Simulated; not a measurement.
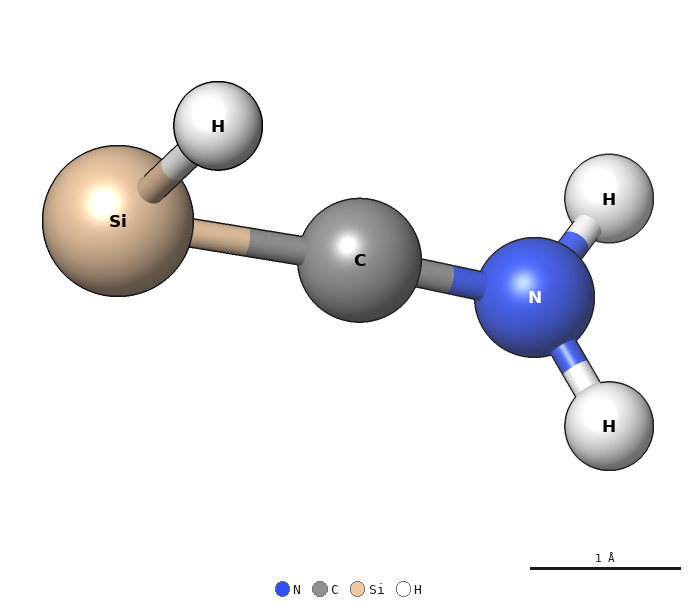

Rendered structure (ball-and-stick style). Every bond is drawn as one stick, whatever its order.

The computed structure is the end point of a PBE0-D4/def2-TZVP optimisation. No frequency run is at hand to confirm it as a minimum.

> Which formula does it have?

CH3NSi, 6 atoms: 1 carbon, 3 hydrogen, 1 nitrogen and 1 silicon.

> How many sets of symmetry-equivalent atoms are there?

5: 1 N, 1 C, 1 Si, 1 H, 2 H.

> How many bonds of each kind are drawn?

2 N–H, 1 C–N, 1 C–Si, 1 Si–H. Sticks follow a distance rule.

The parts below concern this one geometry. Atoms keep their numbers from picture to picture.

## Geometry

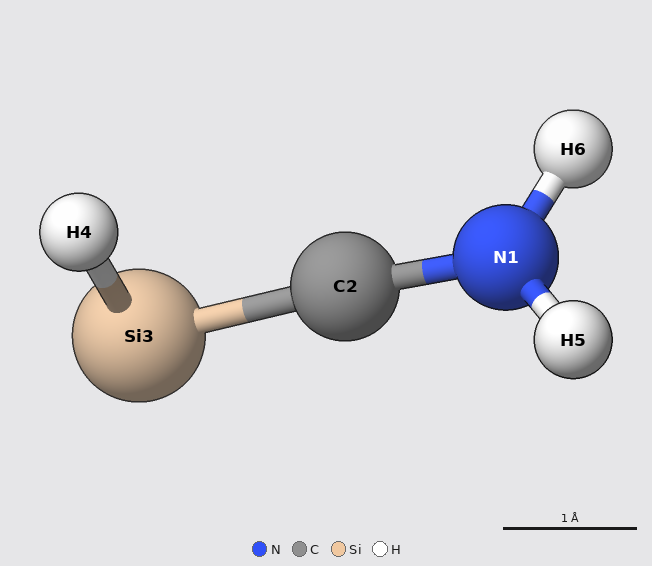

No frequency run is at hand to confirm it as a minimum.

> How are the neighbours of atom 1 arranged?

N1 has 3 neighbours (C2 at 1.28, H5 at 1.01, H6 at 1.01 Å); the arrangement is trigonal planar.

> Describe the coordination of atom 3.

Si3 has 2 neighbours (C2 at 1.71, H4 at 1.53 Å); the arrangement is bent.

> What is the geometry at C2?

C2 has 2 neighbours (N1 at 1.28, Si3 at 1.71 Å); the arrangement is linear.

## Dipole moment

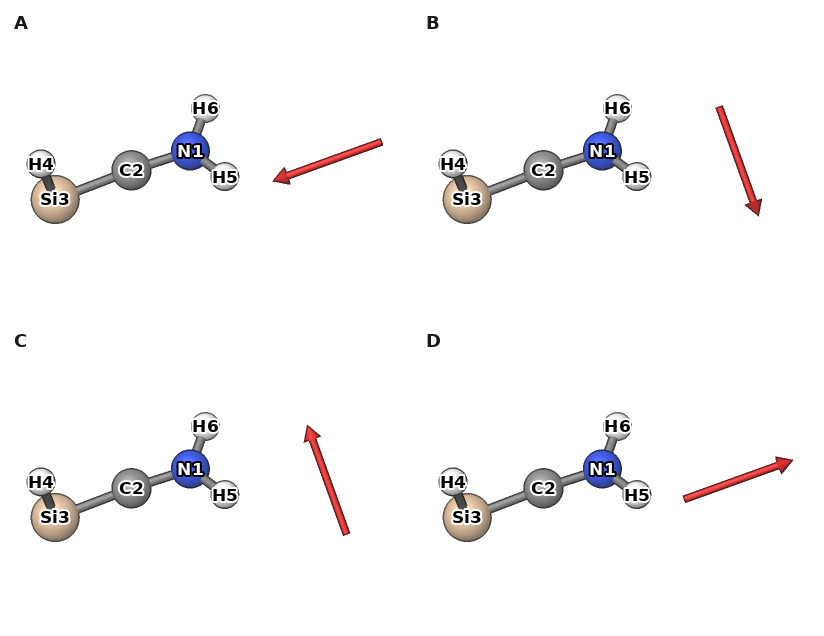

The same molecule four times, each with an arrow. No frequency run is at hand to confirm it as a minimum. Method: RKS PBE0-D4/def2-TZVP.

> Which arrow points along the dipole moment, from the negative to the positive end?

D. The dipole moment is 4.10 D; it points from the side of Si3, H4 to the side of H5, H6 (the outermost atoms at the two ends).

## Charges

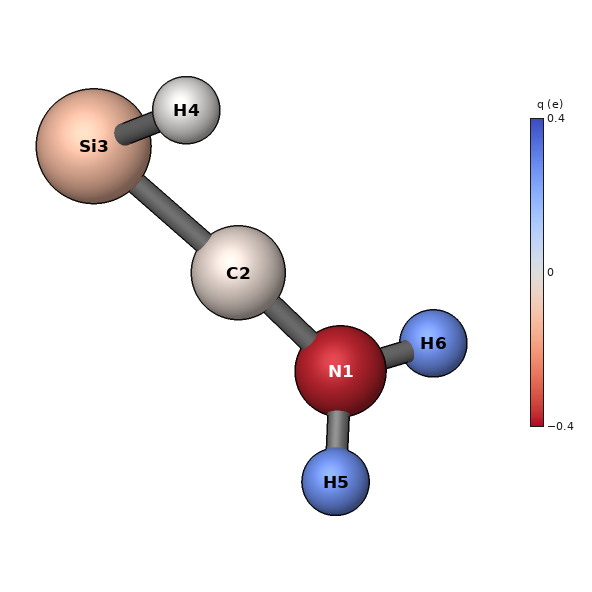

Atoms are coloured by their Mulliken charges. No frequency run is at hand to confirm it as a minimum. Method: RKS PBE0-D4/def2-TZVP.

> Which atom carries the highest charge (most positive or least negative)?

H5, H6 (0.26 e).

> And the lowest?

N1 (−0.38 e).

List the Mulliken charges.

```json
{"atom": "N1", "value (e)": "−0.38"}
{"atom": "C2", "value (e)": "−0.03"}
{"atom": "Si3", "value (e)": "−0.12"}
{"atom": "H4", "value (e)": "0.00"}
{"atom": "H5", "value (e)": "0.26"}
{"atom": "H6", "value (e)": "0.26"}
```

## Electronic properties

No frequency run is at hand to confirm it as a minimum. Properties computed with RKS PBE0-D4/def2-TZVPP.

> What is the LUMO energy (Kohn–Sham orbital)?

−0.80 eV.

> Give the HOMO energy (Kohn–Sham orbital) at this level.

−6.24 eV.

Mulliken values depend strongly on the basis set and can even reverse the polarity of a bond.

Wall time of the runs with 6 atoms in the input: PBE0-D4/def2-TZVPP, 1.8 s; PBE0-D4/def2-TZVP, 19 s. They ran on 2 threads of Intel Xeon Platinum 8259CL. Launch command: `dft run in.yaml --threads 2 --pin off --events-out ev --progress --plain --max-ram 4352MiB`. The times give a sense of scale, and aren't a controlled comparison. The hosts were shared with other jobs. The program was a development build.
